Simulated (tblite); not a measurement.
## C2H9NO2Sn: energy and gradient calculation

The run: energy and gradient calculation of C2H9NO2Sn. Method and program: GFN1-xTB, R-SCC (tblite 0.8.0).

The geometry: force field.

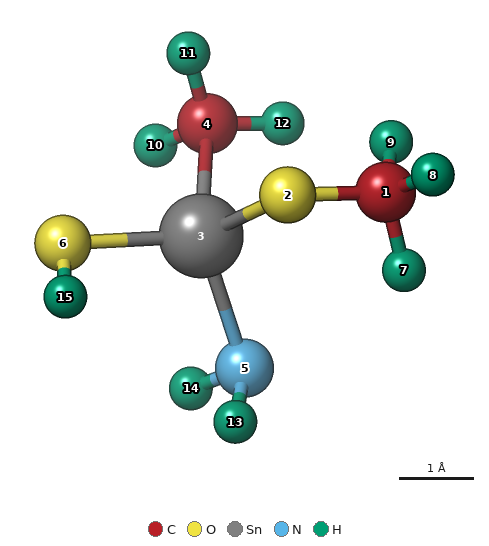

Fig. 1: The structure (ball-and-stick view, seen at a tilt; atoms are numbered from 1 in the order of the input). Sticks mark near contacts. Bond lengths as drawn: C–H 1.05 to 1.15 Å, C–O 1.43 Å, C–Sn 2.25 Å, H–N 1.05 to 1.10 Å, H–O 0.99 Å, N–Sn 2.05 Å and O–Sn 1.99 Å.

Summary:

| quantity | value |
| --- | --- |
| outcome | converged |
| total energy | −24.145049 hartree |
| basis functions | 47 |
| largest force | 3.320 eV/Å |
| HOMO | −11.65 eV |
| LUMO | −8.21 eV |
| dipole moment | 3.65 D |
| hardware | 1 thread of AMD EPYC (Zen 3), 189 GiB of memory available, shared host |
| peak memory | 0.066 GiB |

Input (xtb_job.py):
```python
import json
import numpy as np
from tblite.interface import Calculator

symbols = ["C", "O", "Sn", "C", "N", "O", "H", "H", "H", "H", "H", "H", "H", "H", "H"]
numbers = np.array([6, 8, 50, 6, 7, 8, 1, 1, 1, 1, 1, 1, 1, 1, 1])
positions = np.array([  # bohr
    [-1.477577, -3.951795, -0.389473],
    [-1.918261, -2.225908, 1.631967],
    [-0.252467, 1.022531, 0.753812],
    [3.940457, 0.431236, 0.447865],
    [-1.563748, 2.374441, -2.628042],
    [-0.843385, 3.549284, 3.485600],
    [-2.388236, -3.079498, -2.148619],
    [-2.448518, -5.651037, 0.008504],
    [0.477723, -4.233742, -0.636838],
    [4.760976, 2.243672, 0.138517],
    [4.507186, -0.419330, 2.276931],
    [4.216735, -0.885526, -1.103789],
    [-3.587645, 2.764858, -2.356300],
    [-0.774032, 4.172893, -2.841770],
    [-2.690592, 3.792113, 3.416814],
])

xtb = Calculator("GFN1-xTB", numbers, positions, charge=0, uhf=0)
sp = xtb.singlepoint()

print(f"Total energy: {sp.get('energy') * 627.5095:.8f} kcal/mol")
eps = np.atleast_2d(sp.get("orbital-energies")) * 27.211386
occ = np.atleast_2d(sp.get("orbital-occupations"))
filled = occ.sum(axis=0) if eps.shape[0] == 1 else occ[0]
homo = np.nonzero(filled > 0.5)[0].max()
print(f"HOMO {eps[0, homo]:.4f} eV")
if homo + 1 < eps.shape[1]:
    print(f"LUMO {eps[0, homo + 1]:.4f} eV, gap {eps[0, homo + 1] - eps[0, homo]:.4f} eV")
mu = sp.get("dipole") * 2.541746
print(f"dipole: {np.linalg.norm(mu):.4f} D, components " + " ".join(f"{c:.4f}" for c in mu))
q = sp.get("charges")
g = sp.get("gradient")
print("atom     charge      dE/dx        dE/dy        dE/dz   (Eh/bohr)")
for i, s in enumerate(symbols):
    print(f"{s:<2}{i + 1:<3} {q[i]:9.4f} {g[i, 0]:12.7f} {g[i, 1]:12.7f} {g[i, 2]:12.7f}")
print(f"gradient norm {np.linalg.norm(g):.6f} Eh/bohr")
out = {k: np.asarray(sp.get(k)).tolist() for k in ("energy", "gradient", "charges", "dipole", "orbital-energies", "orbital-occupations")}
out.update(symbols=symbols, positions=(positions * 0.529177210903).tolist())
json.dump(out, open("results.json", "w"))
```

Command:
```bash
python xtb_job.py
```

The program's output:
```
------------------------------------------------------------
  cycle        total energy    energy error   density error
------------------------------------------------------------
      1     -23.78739445130  -2.3942273E+01   5.8989842E-01
      2     -24.10599693543  -3.1860248E-01   3.1039100E-01
      3     -24.12201635585  -1.6019420E-02   1.5465415E-01
      4     -24.14329674417  -2.1280388E-02   4.5405794E-02
      5     -24.14496321506  -1.6664709E-03   9.4297085E-03
      6     -24.14503178327  -6.8568219E-05   2.4116273E-03
      7     -24.14504687317  -1.5089896E-05   8.0958611E-04
      8     -24.14504917144  -2.2982654E-06   1.7155444E-04
      9     -24.14504916820   3.2345184E-09   7.1412759E-05
     10     -24.14504918487  -1.6672221E-08   4.5842809E-05
     11     -24.14504919345  -8.5812601E-09   8.0964958E-06
------------------------------------------------------------

 total:                                   0.020 sec
Total energy: -15151.24774686 kcal/mol
HOMO -11.6545 eV
LUMO -8.2057 eV, gap 3.4489 eV
dipole: 3.6548 D, components 0.0174 0.9429 -3.5310
atom     charge      dE/dx        dE/dy        dE/dz   (Eh/bohr)
C 1      0.1640    0.0362882   -0.0466236    0.0123148
O 2     -0.5048   -0.0038017    0.0052039    0.0074758
Sn3      0.6412   -0.0280850   -0.0034265   -0.0063068
C 4     -0.1078    0.0189659    0.0177703   -0.0173460
N 5     -0.4828    0.0512388   -0.0392155    0.0024699
O 6     -0.6015    0.0330585   -0.0001862    0.0046752
H 7      0.0059   -0.0157429    0.0164577   -0.0149456
H 8      0.0307    0.0099404    0.0231015   -0.0067543
H 9      0.0098   -0.0243813    0.0070888    0.0074678
H 10     0.0479   -0.0048104   -0.0062057    0.0016974
H 11     0.0520    0.0022832   -0.0080174    0.0160556
H 12     0.0400   -0.0010395   -0.0048891   -0.0036951
H 13     0.1859   -0.0538347    0.0129793    0.0081510
H 14     0.1899    0.0085986    0.0263114   -0.0039205
H 15     0.3296   -0.0286779   -0.0003489   -0.0073391
gradient norm 0.134843 Eh/bohr
```

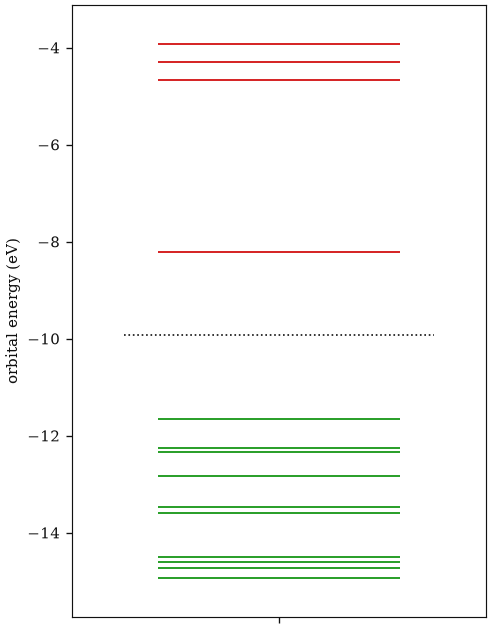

Fig. 2: Orbital energies near the frontier; the dotted line parts filled from empty levels, and levels within 0.02 eV of each other stand side by side. Highest filled −11.65 eV, lowest empty −8.21 eV, 3.44 eV apart.

The tblite run behind this (15 atoms in its input) needed 0.32 s on one thread of AMD EPYC (Zen 3). The machine was shared with other jobs, which can slow a run.
